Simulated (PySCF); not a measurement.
# C8H7N, SMILES `C#CC(=C=C=CC)C=N`: electronic structure

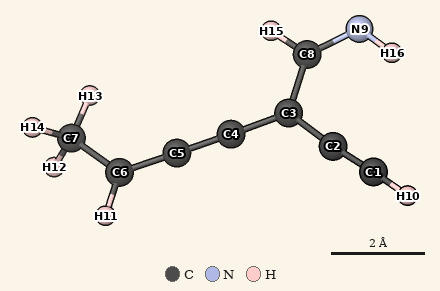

The molecule, with its atoms numbered as below. No frequency check shows the geometry to be a minimum.

Coordinates in Å:

```
C1       2.7431   -1.8750    0.0040
C2       1.8864   -1.0318   -0.0003
C3       0.9515    0.0267   -0.0024
C4      -0.3598   -0.2166   -0.0045
C5      -1.5935   -0.4211   -0.0044
C6      -2.8953   -0.6229   -0.0009
C7      -3.9070    0.4705    0.0062
C8       1.4567    1.4013   -0.0007
N9       2.6585    1.7820    0.0012
H10      3.4627   -2.6383    0.0065
H11     -3.2747   -1.6375   -0.0034
H12     -4.5469    0.3846   -0.8785
H13     -3.4314    1.4480    0.0053
H14     -4.5467    0.3845    0.8799
H15      0.6938    2.1753   -0.0012
H16      3.3416    1.0231    0.0017
```

Part 1: Bonding charge

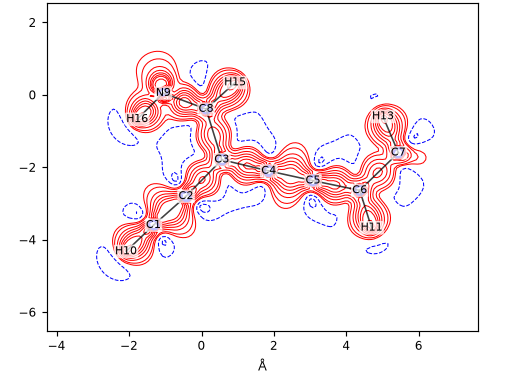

Deformation density (molecule less spherical, spin-averaged free atoms) in a plane through 14 of the atoms; contours at ±0.05 to ±0.8 e/Å³; solid red lines: gain, dashed blue lines: loss.

PySCF calculation, LDA (SVWN)/6-311+G**, gas phase; geometry: GFN2-xTB.

**How much density has each bond in this plane gained at its critical point, relative to the free atoms?**

The five largest and four smallest: C1–C2: +0.80 e/Å³ at the bond critical point (bond length 1.20 Å). N9–H16: +0.79 e/Å³ at the bond critical point (bond length 1.02 Å). C1–H10: +0.74 e/Å³ at the bond critical point (bond length 1.05 Å). C8–H15: +0.73 e/Å³ at the bond critical point (bond length 1.09 Å). C4–C5: +0.72 e/Å³ at the bond critical point (bond length 1.25 Å). C3–C4: +0.61 e/Å³ at the bond critical point (bond length 1.33 Å). C2–C3: +0.51 e/Å³ at the bond critical point (bond length 1.41 Å). C3–C8: +0.49 e/Å³ at the bond critical point (bond length 1.47 Å). C6–C7: +0.43 e/Å³ at the bond critical point (bond length 1.49 Å). In all, 3.7 electrons gather in the regions of gain relative to the promolecule.

Part 2: Bond critical points

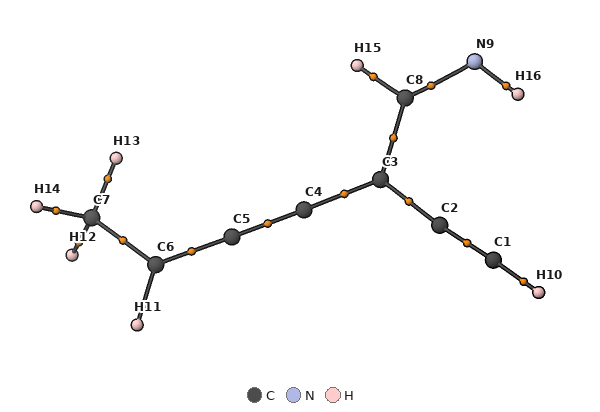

Molecular graph of the electron density (QTAIM): bond paths, bond critical points (orange), ring points (yellow, if any); weak paths are dashed.

**How many critical points of each kind are there, and does the count close?**

16 nuclei, 15 bond, 0 ring and 0 cage critical points: 16 − 15 + 0 − 0 = 1, as the Poincaré–Hopf relation requires.

**What does the calculation give at each kind of bond critical point?**

| bond | length (Å) | ρ (a.u.) | ∇²ρ (a.u.) | ε | H (a.u.) |
| --- | --- | --- | --- | --- | --- |
| C1–C2 | 1.202 | 0.408 | −1.22 | 0.02 | −0.582 |
| C8–N9 | 1.261 | 0.390 | −0.93 | 0.17 | −0.610 |
| C4–C5 | 1.250 | 0.375 | −1.11 | 0.25 | −0.487 |
| C5–C6 | 1.317 | 0.339 | −0.98 | 0.23 | −0.396 |
| C3–C4 | 1.334 | 0.329 | −0.94 | 0.22 | −0.371 |
| N9–H16 | 1.021 | 0.325 | −1.50 | 0.02 | −0.430 |
| C1–H10 | 1.049 | 0.289 | −1.06 | 0.00 | −0.301 |
| C2–C3 | 1.412 | 0.284 | −0.74 | 0.08 | −0.274 |
| C8–H15 | 1.087 | 0.278 | −0.95 | 0.02 | −0.272 |
| C6–H11 | 1.083 | 0.274 | −0.92 | 0.01 | −0.267 |
| C7–H13 | 1.087 | 0.272 | −0.89 | 0.01 | −0.263 |
| C7–H14 (2 alike) | 1.086 | 0.269 | −0.88 | 0.01 | −0.261 |
| C3–C8 | 1.465 | 0.265 | −0.63 | 0.11 | −0.231 |
| C6–C7 | 1.490 | 0.250 | −0.56 | 0.04 | −0.206 |

**What kind of interaction is C2–C3?**

Shared-shell (covalent): ρ = 0.284, ∇²ρ = −0.74, H = −0.274 a.u.

Part 3: Local ionisation energy

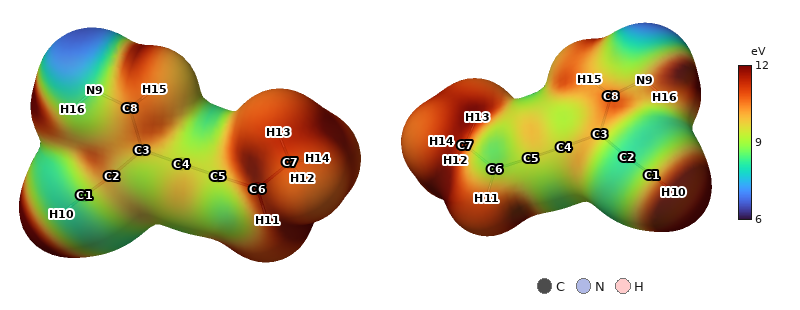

Average local ionisation energy on the surface of electron density 0.001 a.u. (back view left, front view right).

**Locate the minima of the map.**

The lowest value is 6.7 eV, 2.0 Å from N9. Further minima include 8.1 eV, 2.0 Å from C1, and at like points elsewhere; 8.3 eV, off the C4–C5 bond (2.2 Å from its atoms); 8.5 eV, off the C4–C5 bond (2.1 to 2.2 Å from its atoms). For comparison, the highest occupied orbital lies at −6.1 eV.

Part 4: Excited states

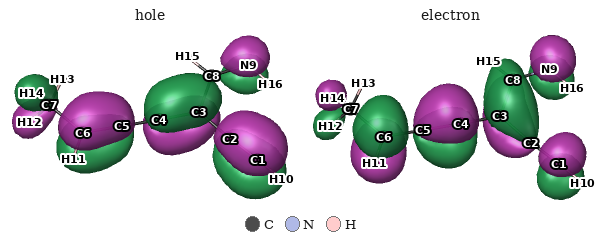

Leading natural transition orbital pair of S₃ (TDA singlet states); the surfaces enclose about 85 % of each orbital's density.

Computed with PySCF, M06-2X/def2-SVP, geometry: GFN2-xTB. Without diffuse functions Rydberg states are missing, so the states' numbers hold for this basis only.

**Characterise the state.**

4.80 eV (258 nm), f = 1.196 (bright), π → π*; the leading pair carries 92 %; hole on C1 (19 %), C6 (16 %) and C3 (14 %), electron on C6 (19 %), C4 (18 %) and C3 (14 %); their centroids lie 0.6 Å apart. In canonical orbitals it is mainly HOMO → LUMO (90 %). The HOMO–LUMO gap is 5.88 eV.

Part 5: In an electric field

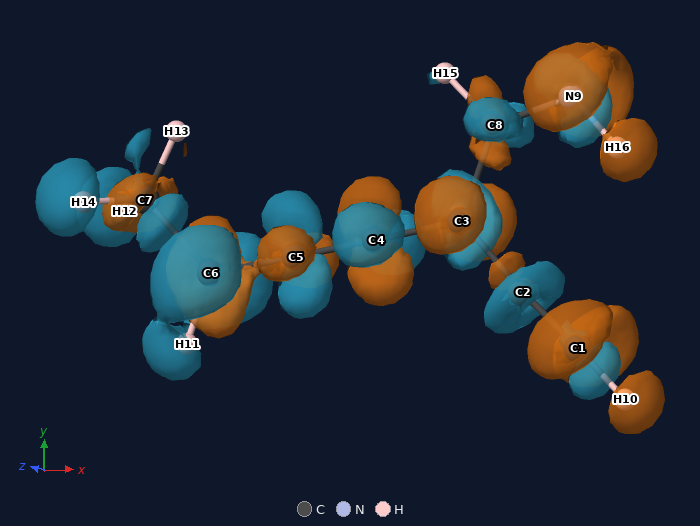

Change of the electron density in a uniform field of 0.10 V/Å, surfaces at ±0.002 e/Å³ (light blue: gain, orange: loss).

Method: M06-2X/def2-SVP; geometry: GFN2-xTB; program: PySCF. A basis without diffuse functions makes polarisabilities too small.

**Along which Cartesian direction does the field point?**

Along +x: electrons gather on the −x side, against the field.

**What dipole is induced, and what polarisability does it imply?**

The induced dipole is 1.10 D (along the field); α along this axis, from the fields in both directions, is 216 bohr³ (32.0 Å³).

**Which atoms gain and lose the most charge?**

Electrons gather most on C6 (Hirshfeld charge changes by −0.011 e) and leave C1 most (+0.011 e); 0.067 electrons are displaced in all.

Part 6: Localised orbitals

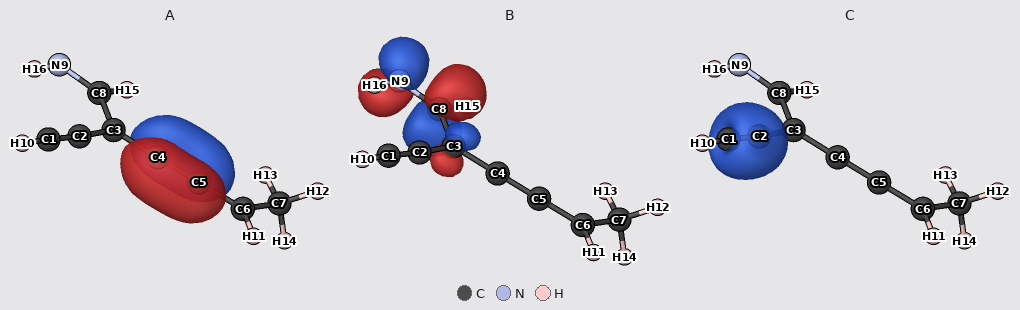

Intrinsic bond orbitals (IBO), occupied and valence-virtual; each surface holds about 85 % of the orbital's density. Energies are diagonal elements of the Fock matrix.

Method: B3LYP/6-31G*; geometry: GFN2-xTB; program: PySCF.

**Name the orbitals, with their atomic make-up and energies.**

By panel:
- A: π bond C4–C5 (C4 50 %, C5 47 %; −8.4 eV)
- B: π* orbital C8–N9 (C8 54 %, N9 41 %, C3 4 %; 1.6 eV)
- C: σ bond C2–C1 (C2 50 %, C1 49 %; −18.9 eV)

The PySCF runs shown took 73 s, 14 min, 2.6 min and 27 s on 1 thread of Intel(R) Xeon(R) Processor @ 2.70GHz, with other jobs on the host.
